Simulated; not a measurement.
```xyz
8
charge 0, multiplicity 1
O    -0.9939    2.2829   -0.3978
Al   -0.7451    0.6687   -0.8822
C     0.6406   -0.2800    0.0515
Al    0.3860   -0.8084    1.9404
H    -1.6674    2.8401   -0.7838
H     1.5158    0.3899    0.1083
H     0.9305   -1.1777   -0.5139
H    -1.7167    0.0405   -1.9712
```

What structure does this define?

The molecule is CH₄Al₂O. This geometry has C1 symmetry. Coordination: 1 O bent; 1 Al trigonal planar; 1 C tetrahedral.

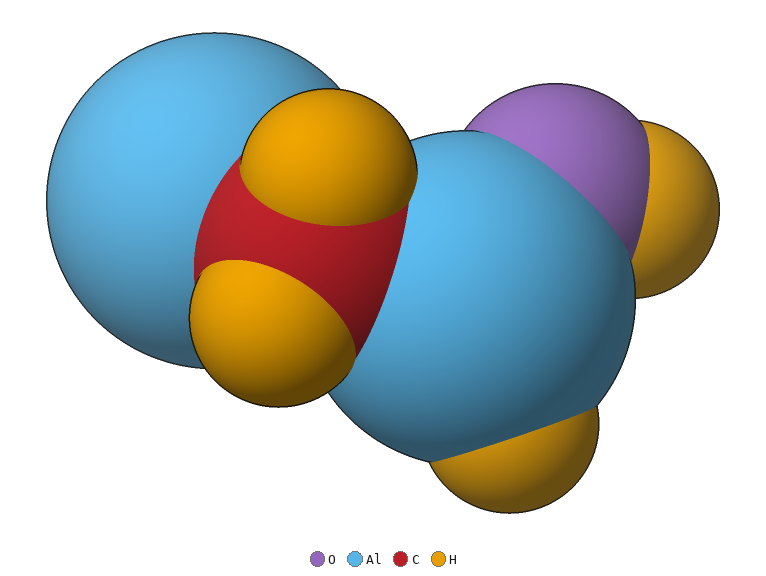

Simulated data, not a measurement (program: the program).

Run time: the r2SCAN-D4/def2-TZVPP run behind this (8 atoms in its input) took 5.5 s of wall time on 2 threads of Arm Neoverse V2. The host was shared with other jobs. The program was a development build.
